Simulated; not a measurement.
# The potential across three layers of 1T-CdI₂

Three layers of 1T-CdI₂ between vacuum on both sides (PBE-D3(BJ), 12 × 12 k-points in the plane). The curve is the electrostatic potential energy of an electron, averaged over planes parallel to the surface; zero is the valence edge.

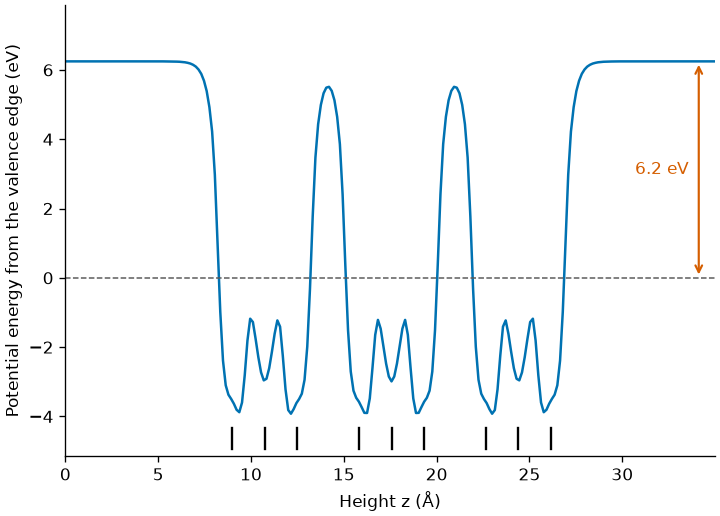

Away from the layers the potential is flat, and its height above the valence edge is the ionisation energy: 6.2 eV on both faces. The ticks at the foot mark the nine atomic layers, 17.1 Å from the first to the last. Near the atoms the curve depends on how their cores are smoothed; only its flat parts count here. PBE puts the valence edge too high as a rule, so measured ionisation energies tend to be larger.

Values given without a source come from calculations.

Measured cost: 59 s on 4 threads of AMD EPYC 7R13 (Zen 3), shared host (SCF, bands and DOS, PBE-D3(BJ), CdI2, 9 atoms, k-mesh 12×12×1, cutoff 420 eV).
